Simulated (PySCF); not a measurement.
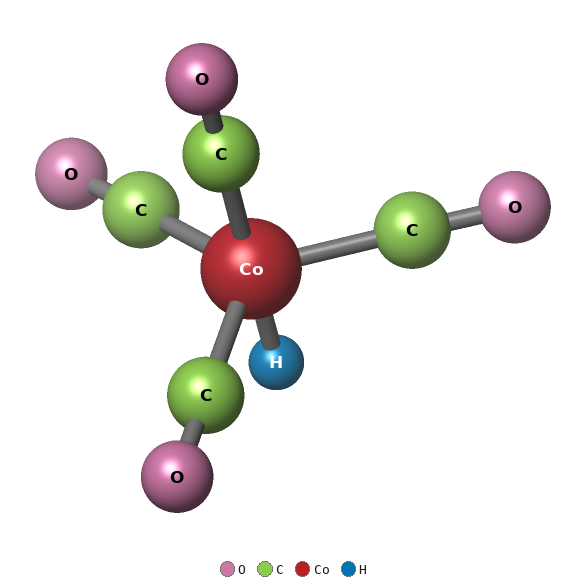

Charge 0, singlet. The geometry was computed by an optimisation with GFN2-xTB. No frequency run is at hand to confirm it as a minimum. Level of theory: B3LYP/pcJ-1 (pcSseg-1 on Co), gas phase (PySCF 2.14.0).

**What is the LUMO energy (Kohn–Sham orbital)?**

−1.39 eV.

**Give the HOMO energy (Kohn–Sham orbital) at this level.**

−7.42 eV.

**Give the dipole moment at this level.**

0.29 D.

The geometry is semi-empirical. Around Co such bond lengths and angles can be off by a tenth of an ångström or more and by several degrees, and values that hang on the shape move with them.

Time and hardware: the PySCF run behind this (10 atoms in its input) took 34 s of wall time on one thread (processor not recorded).
